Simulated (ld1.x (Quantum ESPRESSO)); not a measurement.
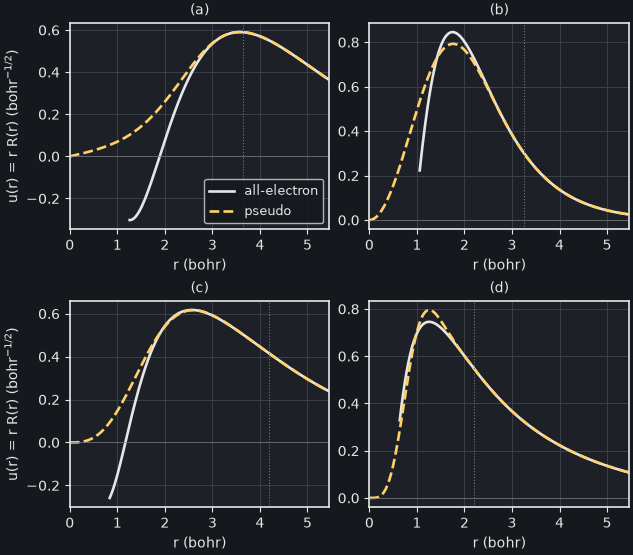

Pseudo-waves (dashed) against the all-electron radial functions (solid). Dotted lines mark the matching radii. The all-electron curves start outside the innermost oscillations, which aren't drawn.

ld1.x (Quantum ESPRESSO) 7.5, PBE, scalar-relativistic. The levels are (a) -8.67 eV, (b) -25.87 eV, (c) -7.45 eV, (d) -5.60 eV.

Which element and which shells are these?

Actinium (Ac), core [Xe] 4f14 5d10 6s2, valence 5f0 6p6 6d1 7s1 7p0 (charge +1): (a) 7s, (b) 6p, (c) 6d, (d) 5f.

Are the pseudo-waves norm-conserving?

Yes. The TM scheme keeps the all-electron norm inside the radius.

The run behind this took 2.9 s of wall time on one thread (processor not recorded).
